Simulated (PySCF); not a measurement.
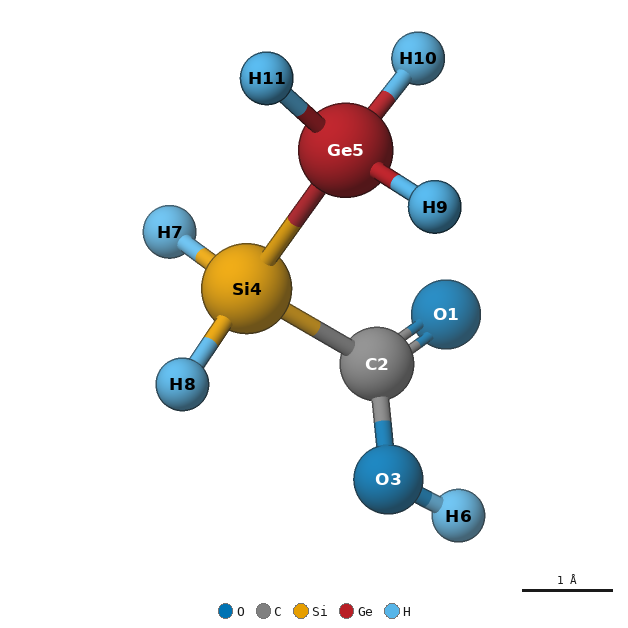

Orthographic view with a scale bar. Geometry: an image of a reaction path computed with GFN2-xTB, not a minimum.

Reconstruct the coordinates (Å) as seen: x to the right, y up, z towards the viewer, origin at the mean of the atomic positions.

```xyz
11
CH6GeO2Si
O    1.19  -0.39  -1.85
C    0.42  -0.94  -1.11
O    0.55  -2.23  -0.76
Si  -1.03  -0.10  -0.20
Ge   0.07   1.44   1.17
H    1.33  -2.63  -1.18
H   -1.89   0.53  -1.20
H   -1.75  -1.17   0.50
H    1.06   0.81   2.11
H    0.88   2.46   0.44
H   -0.81   2.24   2.09
```

Cost: the PBE0/pcSseg-1 NMR shielding run behind this (11 atoms in its input) took 13 s (wall time) on one thread of Arm Neoverse V1, with a peak memory of 0.84 GiB. The host was shared with other jobs.
